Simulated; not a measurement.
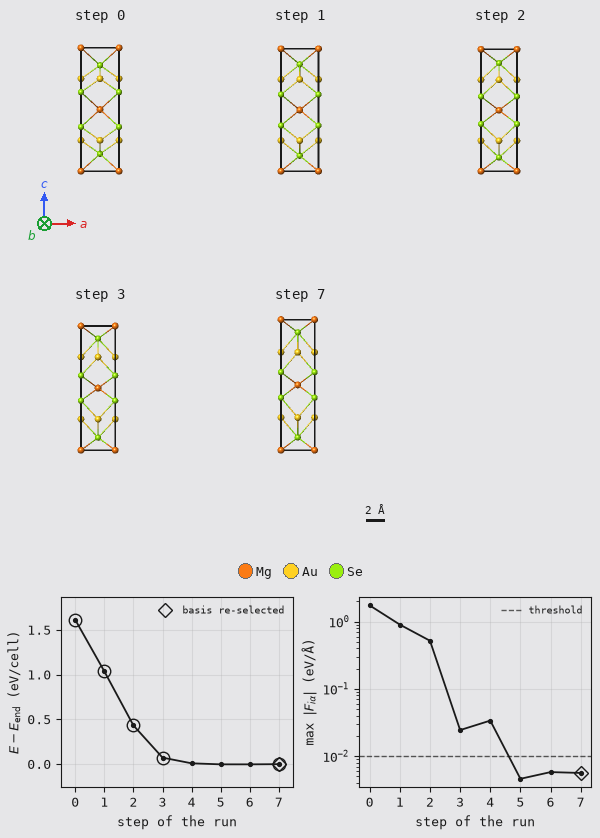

Frames of a relaxation of crystalline MgAu₂Se₂ (built on the BaCu2S2-139 type type), marked on the history of the run. Style: ball-and-stick. Shown: the conventional cell (2 times the calculation's cell), along the b axis. Lengths and directions refer to the drawn axes.

These are results of DFT, PBEsol, plane waves, PAW, not measurements. (plane-wave cutoff 420 eV; k-point mesh 8 × 8 × 8; occupations fermi dirac; smearing width 0.03 eV; no spin polarisation; cell and atoms relaxed; force threshold 0.01 eV/Å; at most 120 steps)

Describe the path.

Answer. The largest moves relative to the cell, 0.63 Å, are those of Se atoms. Au and Mg stay in place. Cell: a = b 4.252 → 3.755 Å (−11.7 %), c 13.786 → 14.595 Å (+5.9 %). Volume −17.5 %. Among the contacts that change: Se–Se 3.888 → 2.851 Å, Mg–Se 3.581 → 3.014 Å, Au–Au 3.007 → 2.655 Å, Au–Se 2.603 → 2.910 Å. Bond angles that change, for instance: Au–Se–Au 109.5° → 80.4°, Se–Au–Se 109.5° → 80.4°, Se–Au–Se 109.5° → 125.7°. The space group stays I4/mmm (No. 139). After 6 accepted moves (7 points after the start) the energy has fallen by 1.613 eV per cell of the calculation. The largest force component goes from 1.7 to 0.0056 eV/Å. The pressure goes from −0.19 to 0.01 GPa. At 1 point the geometry stayed and the basis and grid were re-selected for the new cell (energy shift of 2.2 meV per cell of the calculation at most each time). The run took 67 s on 2 threads of Arm Neoverse V1, on a shared host, peak memory 0.58 GiB. Energy changes below include the shifts from bases selected anew. From step 0 to 1: Se atoms move most (0.19 Å), volume −3.4 %, energy −0.576 eV per cell of the calculation. From step 1 to 2: Se atoms move most (0.19 Å), volume −8.4 %, energy −0.605 eV per cell of the calculation. From step 2 to 3: Se atoms move most (0.16 Å), volume −8.0 %, energy −0.359 eV per cell of the calculation. From step 3 to 7: Se atoms move most (0.05 Å), volume +1.5 %, energy −73.0 meV per cell of the calculation.
